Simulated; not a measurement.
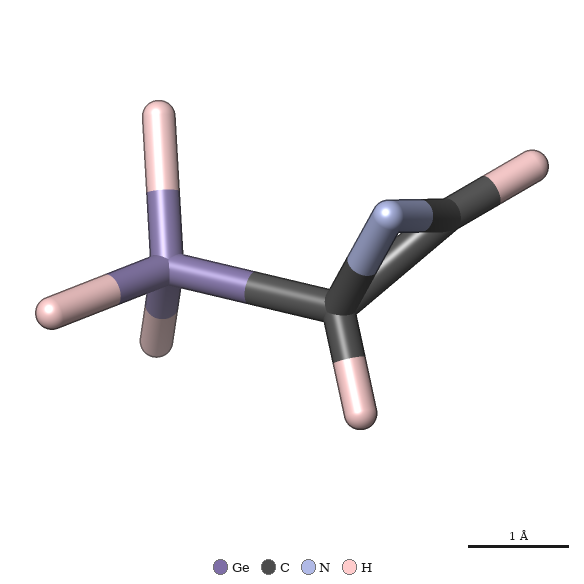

A stick model of a molecule. Every bond is drawn as one stick, whatever its order.

**Give the formula.**

C₂H₅GeN, 9 atoms: 2 carbon, 5 hydrogen, 1 germanium and 1 nitrogen.

**How many sets of symmetry-equivalent atoms are there?**

9: 1 Ge, 1 C, 1 C, 1 N, 1 H, 1 H, 1 H, 1 H, 1 H.

**Name functional groups in it.**

Among them: imine.

**Give a SMILES string for it.**

[GeH3][C@H]1C=N1

More results for the same structure follow; atom numbers are the same in all pictures, views and colours differ. The computed structure is the end point of a PBE0-D4/def2-TZVP optimisation.

Charges

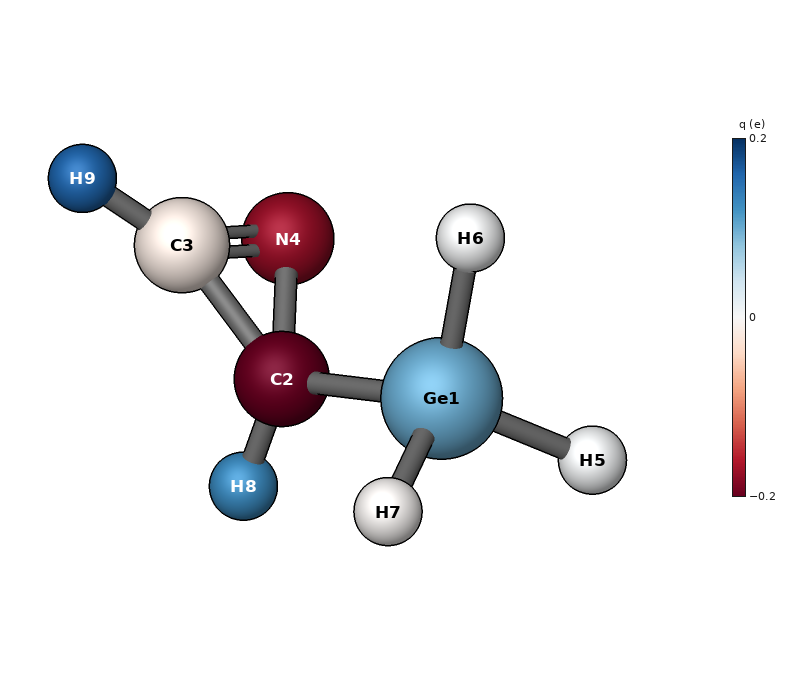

Atoms are coloured by their Mulliken charges. Level of theory: RKS PBE0-D4/def2-TZVP.

**Which atom carries the highest charge (most positive or least negative)?**

H9 (0.16 e).

**And the lowest?**

C2 (−0.20 e).

Give the Mulliken charges atom by atom.

| atom | value (e) |
| --- | --- |
| Ge1 | 0.10 |
| C2 | −0.20 |
| C3 | −0.02 |
| N4 | −0.17 |
| H5 | 0.00 |
| H6 | 0.00 |
| H7 | 0.00 |
| H8 | 0.13 |
| H9 | 0.16 |

Vibrations

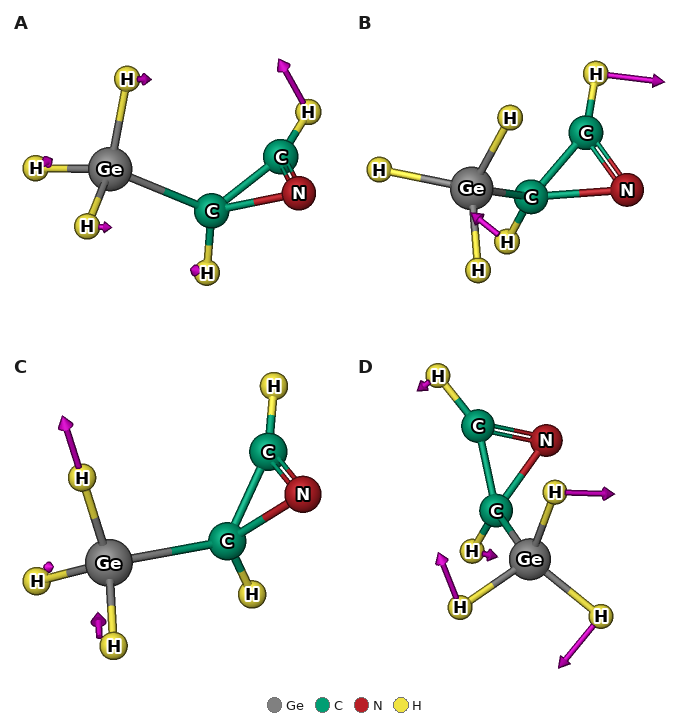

4 normal modes of one molecule or complex, as arrows. Harmonic vibrations computed with RKS PBE0-D4/def2-TZVP at a stationary point of the same level.

**Match the panels to the wavenumbers 69 cm⁻¹, 840 cm⁻¹, 1042 cm⁻¹, 2160 cm⁻¹.**

A: 840 cm⁻¹
B: 1042 cm⁻¹, angle bending
C: 2160 cm⁻¹, out-of-phase stretching of 2 Ge–H bonds
D: 69 cm⁻¹, a torsion or out-of-plane motion in which bond lengths and bond angles hardly change

Levels of theory compared

Program: an electronic-structure code.

At this fixed geometry, give dipole (D), HOMO–LUMO gap (eV), HOMO energy (eV) at these levels: B3LYP-D4/def2-TZVPP; PBE-D4/def2-TZVPP; r2SCAN-D4/def2-TZVPP; ωB97M-V/def2-TZVPP.

```tsv
level	dipole (D)	HOMO–LUMO gap (eV)	HOMO energy (eV)
B3LYP-D4/def2-TZVPP	2.11	6.66	−7.72
PBE-D4/def2-TZVPP	2.02	4.73	−6.66
r2SCAN-D4/def2-TZVPP	2.09	5.20	−6.90
ωB97M-V/def2-TZVPP	2.12	11.62	−10.15
```

Mulliken values depend strongly on the basis set and can even reverse the polarity of a bond.

Wall times with 9 atoms in the input: PBE-D4/def2-TZVPP single point, 3.5 s; B3LYP-D4/def2-TZVPP single point, 6 s; r2SCAN-D4/def2-TZVPP single point, 7 s; wB97M-V/def2-TZVPP single point, 17 s; PBE0-D4/def2-TZVP relaxation, 54 s; PBE0-D4/def2-TZVP vibrational analysis, 3 min. They ran on 2 threads of Arm Neoverse V1. Launch command: `dft run in.yaml --threads 2 --pin off --events-out ev --progress --plain --max-ram 4352MiB`. This isn't a like-for-like benchmark. The hosts were shared with other jobs. The program was a development build.
